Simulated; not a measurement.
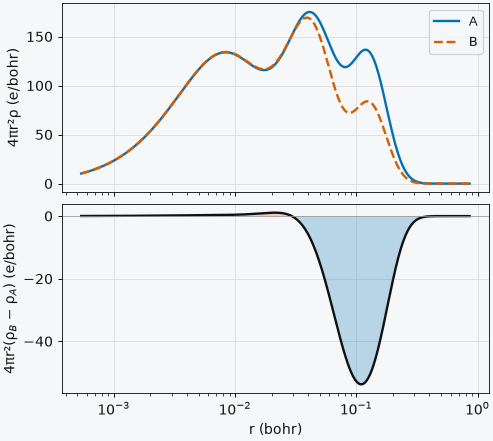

Two charge states of neptunium were computed: Np⁶⁷⁺ in [Ar] 3d8 (high spin); Np⁷⁴⁺ in [Ar] 3d1 (high spin). Level of theory: scalar-relativistic Kohn-Sham, exchange-only LDA, spin-polarised, spherical densities, point nucleus. Computed with the in-house radial solver.

The plot shows both radial densities and the radial density of run B less that of run A; on the logarithmic r axis, areas aren't charges.

Which run is A and which is B? Where does the charge move?

Answer. A is Np⁶⁷⁺ in [Ar] 3d8 (high spin); B is Np⁷⁴⁺ in [Ar] 3d1 (high spin). B holds hardly more charge than A anywhere and 7.0 electrons fewer where it is negative (most at r = 0.11 bohr), a net change of −7. The energy of B less that of A is 60.11 keV.

Timing: of two timed runs behind this, the shorter took 0.14 s of wall time and the longer 0.16 s, on one thread (processor not recorded).
